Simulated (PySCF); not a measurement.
System: C$_{6}$H$_{12}$AlFS.

Input

```
{"job": {"kind": "nmr", "xc": "PBE0", "basis": "pcSseg-1"}, "charge": 0, "multiplicity": 1}
C      3.116979    -1.135449     0.236993
S      2.079976    -0.175677    -0.907219
C      0.484637    -0.836785    -0.513417
C     -0.597046    -0.071784    -0.443106
C     -1.944298    -0.566287    -0.159909
C     -2.815054     0.244230     0.771559
C     -3.131962     0.201412    -0.683245
Al     1.923631     1.739761     0.683771
F      1.102114     0.988291     1.913308
H      4.146606    -0.996538    -0.077958
H      2.986306    -0.768125     1.255364
H      2.842749    -2.183346     0.164783
H      0.465225    -1.910491    -0.402251
H     -0.494786     1.000057    -0.576634
H     -2.031089    -1.644416    -0.105868
H     -3.448256    -0.293954     1.459601
H     -2.391626     1.148660     1.180094
H     -2.938021     1.081865    -1.275970
H     -3.988650    -0.366586    -1.011606
H      1.166213     2.733847    -0.220358
H      3.457432     1.828259     0.866299
```

Command:

```sh
OMP_NUM_THREADS=1 python probes_run.py task.json out
```

Geometry: GFN2-xTB.

Theory: PBE0/pcSseg-1, SCF density, gas phase, non-relativistic (PySCF).

What can the converged electron density and electron localisation function tell about the bonding?

C–H (1.09 Å): the density is about 2 e/Å³ at the midpoint; the ELF climbs to about 1 towards the hydrogen, as it does in any bond to H; an ordinary covalent bond to hydrogen.
C–C (1.46 Å): ρ at the midpoint is about 1.8 e/Å³; the ELF peaks at about 0.95 between the atoms; a shared electron pair.

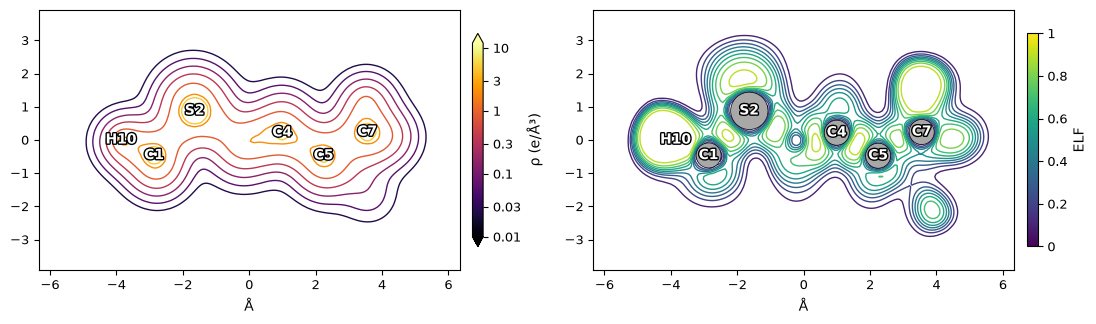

Computed electron density and electron localisation function on the plane of atoms S2, C1 and H10, in this order. Grey discs cover the atomic cores in the ELF map. 

Timing: the PBE0/pcSseg-1 NMR shielding run behind this (21 atoms in its input) took 1.9 min on one thread of Arm Neoverse N1, with a peak memory of 1 GiB. The host was shared, so the time is rough.
